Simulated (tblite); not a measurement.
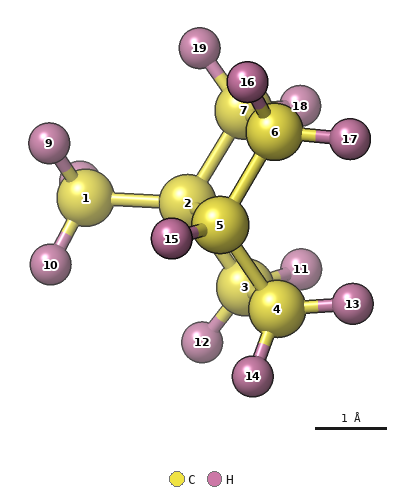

Figure 1. The starting structure (ball-and-stick view, seen at a tilt; atoms are numbered from 1 in the order of the input). Bond lengths as drawn: C–C 1.51 to 1.55 Å and C–H 1.09 Å.

# Molecular dynamics of C7H12

- system: C7H12
- method: GFN2-xTB Langevin dynamics, gas phase (tblite 0.8.0)

**The program's output**
```
t/fs     T/K      E/eV
    0.0   325.0   -573.78670
   25.0   226.8   -573.26660
   50.0   335.2   -573.07864
   75.0   268.8   -572.84715
  100.0   401.5   -573.00516
  125.0   495.8   -572.98907
  150.0   372.7   -572.56347
  175.0   497.8   -573.04567
  200.0   354.2   -572.84023
  225.0   459.8   -572.74547
  250.0   396.9   -572.64580
  275.0   413.1   -572.86559
  300.0   492.7   -573.03285
  325.0   380.4   -572.83755
  350.0   323.9   -572.90301
  375.0   369.8   -573.01358
  400.0   272.4   -572.66769
  425.0   392.7   -573.16024
  450.0   434.5   -573.07728
  475.0   391.3   -572.84131
  500.0   391.2   -572.93224
  525.0   419.8   -572.88050
  550.0   394.0   -572.75327
  575.0   397.2   -573.01058
  600.0   345.1   -572.74284
  625.0   438.1   -572.77723
  650.0   522.2   -572.54053
  675.0   477.9   -572.60769
  700.0   532.7   -573.02398
  725.0   421.9   -572.95814
  750.0   214.5   -572.50818
  775.0   397.0   -572.91850
  800.0   412.7   -573.00429
  825.0   356.8   -572.95740
  850.0   457.7   -573.15870
  875.0   493.1   -572.93623
  900.0   406.5   -572.69918
  925.0   399.7   -573.06718
  950.0   274.0   -572.87092
  975.0   316.2   -573.09863
 1000.0   261.0   -572.91559
```

**Trajectory as extended XYZ (Å, eV, eV/Å), 5 of the 41 frames kept, from step=0 to step=40**
```
19
Properties=species:S:1:pos:R:3:forces:R:3 step=0 time_fs=0.0 energy=-573.78670 temperature=325.0
C    -1.1446   -1.6022    0.4013   -0.0024  -0.0082   0.0052
C    -0.2706   -0.4670   -0.0755    0.0012  -0.0052   0.0042
C     1.2049   -0.7884   -0.3763    0.0030   0.0050  -0.0024
C     1.6458    0.3774    0.5265   -0.0013   0.0010   0.0036
C     0.1774    0.7071    0.8289   -0.0008   0.0015  -0.0014
C    -0.4626    1.7029   -0.1478    0.0002  -0.0030  -0.0008
C    -0.8911    0.5407   -1.0611   -0.0002  -0.0058   0.0020
H    -1.3252   -2.3063   -0.4099    0.0045   0.0044  -0.0015
H    -2.1035   -1.2256    0.7520   -0.0032   0.0085   0.0009
H    -0.6643   -2.1339    1.2207   -0.0004  -0.0001   0.0000
H     1.4888   -0.7006   -1.4237    0.0013  -0.0004   0.0012
H     1.5161   -1.7654   -0.0105    0.0007   0.0027  -0.0046
H     2.1945    1.1720    0.0230   -0.0055  -0.0052   0.0039
H     2.2114    0.0623    1.4015   -0.0022   0.0014  -0.0068
H    -0.1035    0.7920    1.8758    0.0022   0.0020  -0.0011
H    -1.2997    2.2524    0.2790    0.0024  -0.0012  -0.0050
H     0.2313    2.4138   -0.5939   -0.0015  -0.0055   0.0043
H    -0.4450    0.5403   -2.0540    0.0015   0.0060  -0.0032
H    -1.9699    0.4378   -1.1634    0.0005   0.0021   0.0015
19
Properties=species:S:1:pos:R:3:forces:R:3 step=10 time_fs=250.0 energy=-572.64580 temperature=396.9
C    -0.9503   -2.2922    0.7069    1.3508  -2.1936   0.7699
C    -0.3686   -1.1086    0.0964    0.8469   0.5211  -0.2079
C     1.0062   -1.3149   -0.5181   -0.4921  -3.2225  -3.2514
C     1.4577    0.0105   -0.1164   -1.8444   2.3595  -0.6815
C     0.2063    0.1227    0.7878   -0.3162   2.5737   0.9522
C    -0.9046    1.0465    0.1591   -0.8773  -1.7320  -0.8357
C    -1.3549   -0.2629   -0.6899   -0.0476   2.1826  -1.4927
H    -0.9534   -3.0798   -0.0444   -0.0846  -0.2220  -0.1751
H    -1.9432   -2.0652    0.9117   -1.6314  -0.0824   1.1920
H    -0.3270   -2.7207    1.5518   -1.0039   0.7356  -0.5918
H     0.9545   -1.4941   -1.6865    0.3373   0.0913   1.9282
H     1.4987   -2.2144   -0.0597   -0.1682   0.9372  -0.4049
H     1.3686    0.7372   -0.9748    0.2596  -0.5107   0.8376
H     2.3701    0.1305    0.3354    2.1427   0.1499   1.0439
H     0.3427    0.3363    1.9025   -0.0166  -0.6961  -1.3633
H    -1.7083    1.2649    0.9152    0.9095   0.2052  -0.8594
H    -0.6481    1.9042   -0.5299   -0.1234  -0.7981   1.2748
H    -1.0654   -0.1284   -1.8132   -0.5524  -0.3478   1.7883
H    -2.4604   -0.4900   -0.6472    1.3114   0.0490   0.0766
19
Properties=species:S:1:pos:R:3:forces:R:3 step=20 time_fs=500.0 energy=-572.93224 temperature=391.2
C    -0.9118   -1.9394    1.1084   -0.5918   1.0824   0.5755
C    -0.0314   -0.9186    0.3699   -4.0125  -1.1062   0.2410
C     1.2527   -1.3036   -0.2274    0.4423  -2.3513  -0.5512
C     1.8642   -0.0257    0.2015    0.8755   0.2083   2.4385
C     0.5505    0.3216    0.9579    1.2944   1.0478   0.6503
C    -0.4832    1.1702    0.1784   -0.8744  -1.2031   2.2769
C    -0.9595   -0.1146   -0.5829    2.6258   1.7999  -0.3229
H    -1.0097   -2.7956    0.4923   -0.3186  -0.7605  -0.5875
H    -1.9375   -1.5658    1.4193    1.1399  -0.1185  -0.7891
H    -0.4892   -2.2425    2.0321    0.7751  -0.3523   0.8630
H     1.1905   -1.3397   -1.2990    0.2528  -0.9019  -0.5434
H     1.5943   -2.2363    0.2744    0.3680   0.5449  -0.7516
H     2.0898    0.6173   -0.5798    0.4181   1.2642  -1.3936
H     2.7794   -0.1475    0.8265   -0.6410   0.2540  -0.1831
H     0.7326    0.4494    2.0549   -0.5544   0.1954  -0.8558
H    -1.2039    1.4125    1.0121    0.2567   0.3621  -1.2780
H    -0.1543    2.0076   -0.3799    0.1630   0.6961  -0.3273
H    -0.5805   -0.0545   -1.6256   -0.3716  -0.3143   0.4811
H    -1.9902   -0.2894   -0.5655   -1.2475  -0.3470   0.0572
19
Properties=species:S:1:pos:R:3:forces:R:3 step=30 time_fs=750.0 energy=-572.50818 temperature=214.5
C    -0.4907   -1.5346    0.6894    2.4628   0.3777   1.7348
C     0.2502   -0.1508    0.3478   -3.3076  -1.1487   0.9189
C     1.5970   -0.1319   -0.3260    1.1047   1.0876   1.1396
C     2.0619    0.7741    0.8501    3.1265   0.1704   0.2640
C     0.7007    0.9331    1.4062   -1.5669  -1.1249   0.2991
C    -0.1432    1.9978    0.6158    0.8664   0.5183   1.3529
C    -0.6735    0.8928   -0.2886    2.5397   0.4143  -0.9799
H    -1.2089   -2.0283    0.0791   -0.1435   0.4849  -1.3729
H    -1.0402   -1.5518    1.6756    1.0369   0.5416  -0.6497
H     0.4125   -2.2012    0.7568   -1.0915   0.0318   0.2944
H     1.6336    0.5195   -1.1879   -0.0666  -0.6562  -0.7256
H     2.1669   -1.0569   -0.4109   -0.2183   0.1695  -0.2264
H     2.6160    1.7371    0.6604   -0.5103  -0.7700  -0.3114
H     2.7679    0.2038    1.4993   -0.6039   0.2835  -0.0747
H     0.5808    0.7557    2.5070   -0.0976   0.5105  -0.9565
H    -0.9529    2.4909    1.1980    0.8002  -0.1052  -0.3072
H     0.5999    2.7602    0.1759   -1.5163  -0.9247   0.3954
H    -0.2338    1.0354   -1.2774   -1.3611   0.1239  -0.5298
H    -1.6798    0.6438   -0.1843   -1.4536   0.0158  -0.2652
19
Properties=species:S:1:pos:R:3:forces:R:3 step=40 time_fs=1000.0 energy=-572.91559 temperature=261.0
C    -0.1437   -1.2198   -0.4400   -1.4349  -0.4202   0.2393
C     0.3350    0.2048   -0.1893    1.0302  -2.1705  -1.2516
C     1.6780    0.4731   -0.8845    0.0997  -0.2727   0.3185
C     2.0846    1.2381    0.3798    1.2413  -0.6697   0.2201
C     0.8049    0.8572    1.1073   -0.2539   0.3152  -0.0092
C    -0.3677    1.8364    1.0305   -1.9444  -1.2483  -1.3895
C    -0.6347    1.2893   -0.5295   -1.3785   0.1893   3.8311
H    -0.2411   -1.3053   -1.5591    0.6691  -0.4768   1.1077
H    -1.2122   -1.3502   -0.1058    0.8964   0.1364   0.0576
H     0.4451   -2.0169    0.1095   -0.4361   1.0080  -1.1526
H     1.5915    1.0152   -1.8251    0.1903   0.0887   0.1069
H     2.2601   -0.4379   -1.0490    0.0026   0.1829   0.0006
H     2.2974    2.2638    0.2352    0.0421   1.1052  -0.0627
H     2.9549    0.7755    0.8837   -0.2206   0.2904  -0.2883
H     1.0422    0.3517    2.0369   -0.5468  -0.1378   0.1569
H    -1.2513    1.5014    1.6928    1.3264   0.3488  -0.9773
H    -0.2746    2.8955    1.1675    0.5069   0.3763  -0.0176
H    -0.3528    1.9307   -1.3239   -0.1153   0.5448  -0.4328
H    -1.6477    0.8461   -0.5702    0.3254   0.8100  -0.4571
```

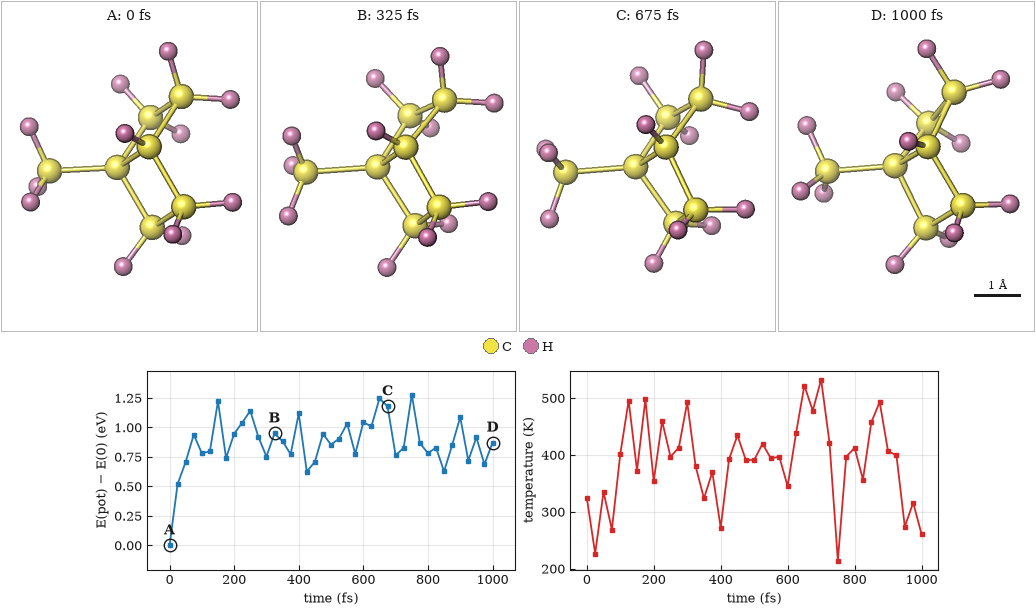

Figure 2. Frames of the molecular dynamics (ball-and-stick, seen at a tilt) above the curves, on which the letters mark them. The trajectory kept here has 41 frames over 1000 fs. The temperature starts at 325 K, ranges from 214 to 533 K and averages 397 K over the second half. The potential energy ends 0.871 eV above its first value. After an unweighted best fit of the last frame on the first, the root-mean-square displacement is 0.23 Å, and H17 has moved furthest (0.43 Å).

This output came from the following input.

**Input**
```
{"job": {"kind": "md", "xc": "GFN2-xTB", "basis": "xTB", "temperature": 400, "steps": 2000, "every": 50}, "charge": 0, "multiplicity": 1}
C     -1.144561    -1.602163     0.401302
C     -0.270615    -0.467003    -0.075510
C      1.204886    -0.788427    -0.376327
C      1.645764     0.377424     0.526461
C      0.177431     0.707110     0.828912
C     -0.462571     1.702901    -0.147750
C     -0.891136     0.540677    -1.061107
H     -1.325157    -2.306339    -0.409888
H     -2.103457    -1.225554     0.751962
H     -0.664269    -2.133883     1.220664
H      1.488808    -0.700551    -1.423679
H      1.516059    -1.765352    -0.010519
H      2.194517     1.171950     0.022983
H      2.211356     0.062285     1.401532
H     -0.103473     0.792046     1.875847
H     -1.299731     2.252362     0.278957
H      0.231288     2.413760    -0.593897
H     -0.445015     0.540255    -2.054045
H     -1.969927     0.437751    -1.163359
```

The first line tells a small driver script what to run in tblite; the rest is the geometry in Å.

Run as:
```bash
OMP_NUM_THREADS=1 python <driver script> task.json out
```

**Key numbers**

- outcome: finished
- mean temperature over the second half: 397 K
- trajectory: 41 frames kept, 1000 fs
- hardware: 1 CPU thread, shared host
- wall time: 30 s
- peak memory: 0.18 GiB

Hardware used: one thread of Intel Xeon at 2.5 GHz. The machine was shared with other jobs.
